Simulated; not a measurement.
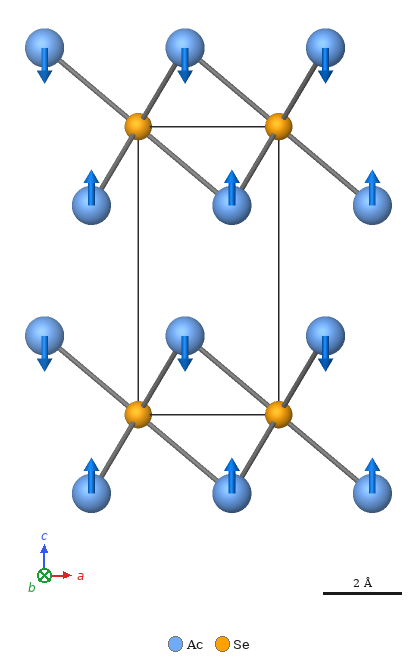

This is a relaxation of solid Ac2Se (built on the antiCdI2 type) (coarse preliminary run). The starting structure is drawn; blue arrows show the displacements (the part carried along by the change of the cell is left out), magnified 20 times.

The picture is a ball-and-stick view of the cell of the calculation, seen along the b axis.

Case: volume 37.282 Å^3/atom.

Theory: DFT PBEsol, scalar-relativistic, plane waves, PAW. Set-up: plane-wave cutoff 600 eV; k-point mesh 6 × 6 × 4; occupations gaussian; smearing width 0.05 eV; no spin polarisation; cell relaxed at fixed volume; force threshold 0.04 eV/Å; at most 40 steps.

Which element moves most?

Actinium: up to 0.046 Å, against 0.000 Å for selenium.

What did the optimiser do to the structure, and how much energy did it gain?

The largest moves relative to the cell, 0.046 Å, are those of Ac atoms. Se stays in place. The drawn cell changes at constant volume: a = b 4.174 → 4.187 Å (+0.3 %), c 7.412 → 7.367 Å (−0.6 %). Among the contacts that change: Ac–Se 3.149 → 3.118 Å. The space group stays P-3m1 (No. 164). The energy falls by 11.6 meV per cell of the calculation in 2 accepted moves (3 points after the start). Largest force component: 0.23 eV/Å at the start, 0.0024 eV/Å at the end. The pressure goes from −0.53 to −0.03 GPa. At 1 point the geometry stayed and the basis and grid were re-selected for the new cell (energy shift of less than 0.05 meV per cell of the calculation at most each time). The run took about 100 core-seconds on a shared host.
